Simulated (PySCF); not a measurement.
**C$_{6}$H$_{10}$Ge (SMILES C#C[CH2][GeH2]/[CH]=C\C): density, localisation and related maps**

The calculation's input:

```
{"job": {"kind": "uv", "xc": "PBE0", "basis": "def2-SVPD", "nstates": 8, "ntriplets": 3}, "charge": 0, "multiplicity": 1}
C     -3.436096     1.145730    -0.135932
C     -2.857391     0.211287     0.339748
C     -2.122483    -0.895004     0.899530
Ge    -0.278503    -0.992582     0.153640
C      0.595696     0.724463     0.461493
C      1.887687     1.003242     0.360029
C      2.948558     0.033656    -0.027141
H     -3.968246     1.953244    -0.542188
H     -2.060103    -0.772889     1.984696
H     -2.655954    -1.826983     0.698117
H     -0.334128    -1.333997    -1.314279
H      0.440743    -2.146790     0.815382
H     -0.082731     1.520037     0.747991
H      2.242602     2.007561     0.570855
H      3.501272     0.405386    -0.889248
H      2.513138    -0.933338    -0.273245
H      3.658944    -0.090993     0.790106
```

Command:

```sh
OMP_NUM_THREADS=1 python probes_run.py task.json out
```

Geometry: GFN2-xTB.

Theory: PBE0/def2-SVPD, SCF density, gas phase (PySCF).

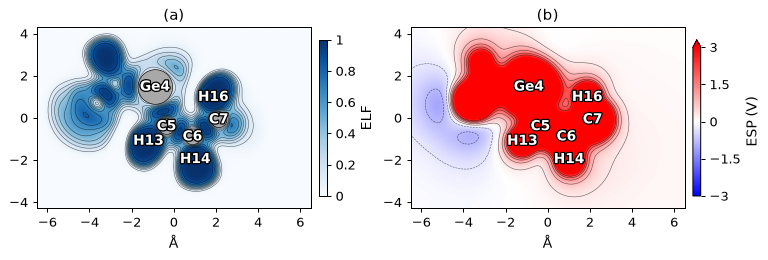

Figure 1. (a) electron localisation function; (b) electrostatic potential on the plane of atoms C5, C6 and H14. Grey discs cover the atomic cores in the ELF map.

What does the map show?

Answer.
- The section cuts through Ge, C and H sites.
- C–Ge (1.95 Å): the ELF peaks at about 0.95 in the valence shell of C, 0.7 Å from its nucleus, and is about 0.70 at the midpoint.
- C–C (1.33 Å): the ELF peaks at about 0.90 between the atoms: a multiple bond.
- In this plane, outside the dense part of the molecule, the potential is most negative (−1.0 V) near C1, which lies off the plane.

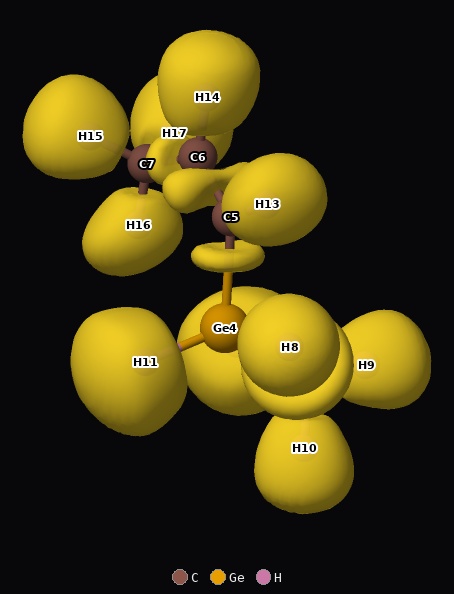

Figure 2. Isosurface of the electron localisation function at 0.8 (yellow), seen at an oblique angle. Only the valence region is drawn (cores and ρ < 0.01 e/Å³ removed).

What do the ELF domains correspond to?

Answer. At this value the surface marks out four regions between bonded C–C atoms (shared pairs), ten regions around hydrogen nuclei and two lobes of the valence shell of C pointing towards Ge (polar bonds).


C–C (1.20 Å): the ELF peaks at about 0.80 between the atoms (a multiple bond).

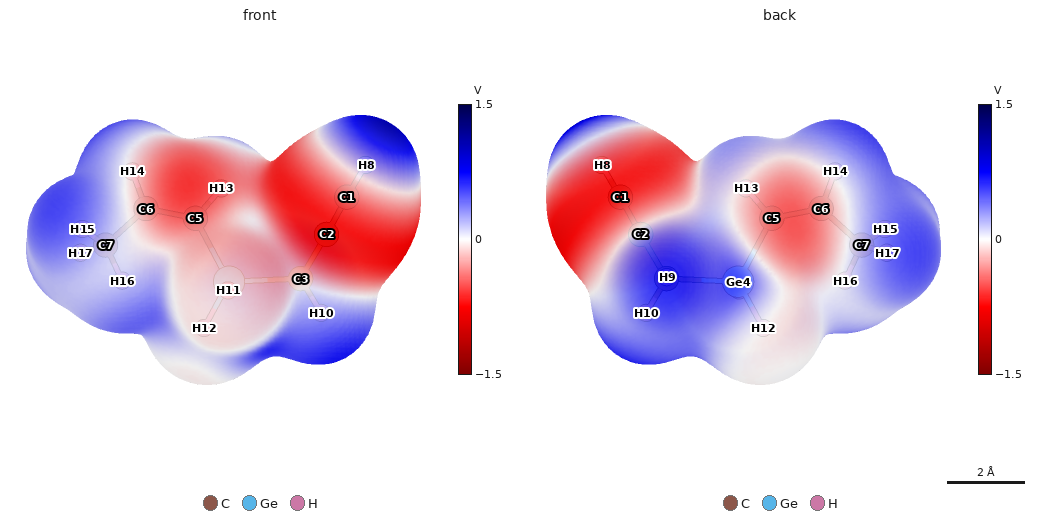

Figure 3. The electrostatic potential painted on the density surface at 0.001 e/bohr³, seen from the front and from behind; red is negative and blue positive.

Where is the surface potential most negative and most positive?

Answer. The most negative region (about −0.8 V) lies over C1 and C2, the most positive (about +1.0 V) over H8.

The TDDFT PBE0/def2-SVPD run behind this (17 atoms in its input) took 1.8 min on one thread of Arm Neoverse N1, with a peak memory of 0.96 GiB. The host was shared, so the time is rough.
